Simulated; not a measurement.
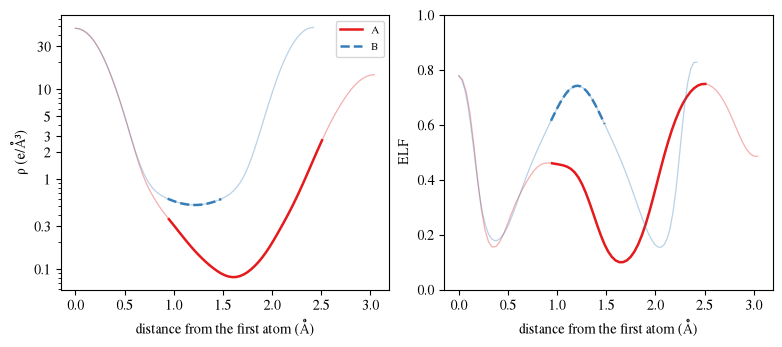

Figure. Ge₈F (slab). Valence charge density (pseudo) and ELF along straight lines between neighbouring atoms. Thin, pale parts lie inside the atomic spheres.

A point of a scan over the structure, not its minimum; not relaxed (largest force 1.1 eV/Å); PAW files of the earlier set (soft_1); spin-polarised.

Level of theory: DFT PBE+D3(BJ), scalar-relativistic, plane waves, PAW.

Core electrons are frozen (PAW), and the valence fields are smoothed inside the atomic spheres.

The calculation's input:

```
crystal:
  lattice:
    - [8.045379086, 0.0, 0.0]
    - [-4.022689543, 6.9675026716, 0.0]
    - [0.0, 0.0, 17.784261026]
  atoms:
    - { symbol: Ge, position: [0.1666666667, 0.3333333333, 0.2633936276] }
    - { symbol: Ge, position: [0.1666666667, 0.8333333333, 0.2633936276] }
    - { symbol: Ge, position: [0.6666666667, 0.3333333333, 0.2633936276] }
    - { symbol: Ge, position: [0.6666666667, 0.8333333333, 0.2633936276] }
    - { symbol: Ge, position: [0.3333333333, 0.1666666667, 0.2249179763] }
    - { symbol: Ge, position: [0.3333333333, 0.6666666667, 0.2249179763] }
    - { symbol: Ge, position: [0.8333333333, 0.1666666667, 0.2249179763] }
    - { symbol: Ge, position: [0.8333333333, 0.6666666667, 0.2249179763] }
    - { symbol: F, position: [0.6111111111, 0.4444444444, 0.420836211], spin: 1.0 }
basis:
  ecutwfc: 420
kpoints:
  mp_grid: { grid: [6, 6, 1] }
hamiltonian:
  xc: pbe
  pseudopotentials: { kind: paw, paw: { folder: soft_1 } }
  dispersion: d3bj
scf:
  occupations: { method: gaussian, width: 0.1 }
output:
  forces: true
  eigenvalues: true
  populations: true
  write_density: true
  write_potential: true
  elf: true
  volumetric_format: npy
magnetization:
  spin_polarized: true
efield:
  axis: 3
  dipole_correction: true
  ramp_width: 0.04
```

Launched as:

```sh
dft run input.yaml --threads 2 --pin off --max-ram 6144MiB --backend cpu --events-out ev --progress --plain --runs-dir out
```

Which curve belongs to which contact (Ge–F and Ge–Ge)? The first atom named is at distance zero.

Curve A: Ge–F (3.04 Å): ρ at the midpoint is about 0.09 e/Å³; the ELF is about 0.15 at the midpoint; no shared electron pair shows on this line. Curve B: Ge–Ge (2.42 Å): ρ at the midpoint is about 0.52 e/Å³; the ELF peaks at about 0.75 between the atoms.

Timing: the PBE+D3(BJ) single point behind this (9 atoms in its input) took 2 min of wall time on 2 threads of AMD EPYC 9R45 (Zen 5), with a peak memory of 2.5 GiB. The host was shared with other jobs. The program was a development build.
